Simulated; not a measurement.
# AlFH4O2: the cost of one run

All numbers below are computed with an electronic-structure code (RKS BHLYP/6-31G*).

1 further run of the same task is left out (it didn't finish).

## 1. The structure to begin with

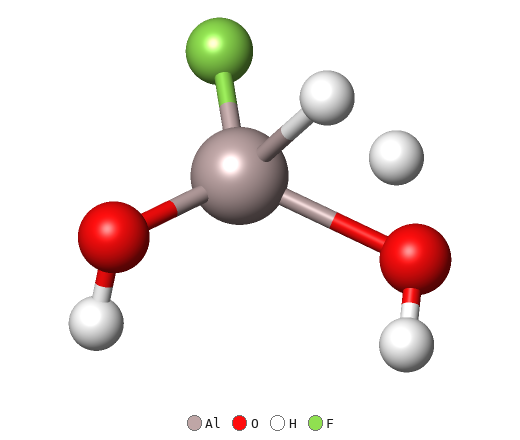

Start, viewed from a chosen angle; aluminium light grey, oxygen red, hydrogen white, fluorine green.

Coordinates:

```xyz
8

Al    0.0000    0.0000    0.0000
O     0.0000    0.0000    2.1300
H    -0.9095   -0.2814    2.4671
F     1.4635    0.0000   -0.8450
O    -1.5415    0.0000   -0.8900
H    -2.0512   -0.8467   -0.6815
H     0.0834    1.7631    0.5865
H     0.0646    1.3656    1.5323
```

## 2. A restrained relaxation towards end A

Springs on the bonds that form and break draw the guess towards this end; the thresholds are loose.

Contents of input.yaml:

```yaml
crystal:
  periodic: [false, false, false]
  atoms:
    - { symbol: Al, position_ang: [0.0, 0.0, 0.0] }
    - { symbol: O, position_ang: [0.0, 0.0, 2.13] }
    - { symbol: H, position_ang: [-0.9095, -0.2814, 2.4671] }
    - { symbol: F, position_ang: [1.4635, 0.0, -0.845] }
    - { symbol: O, position_ang: [-1.5415, 0.0, -0.89] }
    - { symbol: H, position_ang: [-2.0512, -0.8467, -0.6815] }
    - { symbol: H, position_ang: [0.0834, 1.7631, 0.5865] }
    - { symbol: H, position_ang: [0.0646, 1.3656, 1.5323] }
basis:
  gaussian: { orbitals: "6-31G*" }
hamiltonian:
  xc: { name: BHLYP }
relax:
  f_tol: 0.15
  max_steps: 25
  restrain:
    - { distance: [0, 6], at: 2.76, k: 30.0 }
    - { distance: [7, 1], at: 2.21, k: 30.0 }
    - { distance: [0, 1], at: 1.78, k: 30.0 }
    - { distance: [7, 6], at: 0.66, k: 30.0 }
```

The run is started by

```
$ dft run input.yaml --threads 1 --pin off --max-ram 2048MiB --backend cpu --events-out ev --progress --plain --runs-dir out
```

What time and memory should one allow on 1 thread of Arm Neoverse V2, shared host?

About 28 s, with a peak of 0.14 GiB.
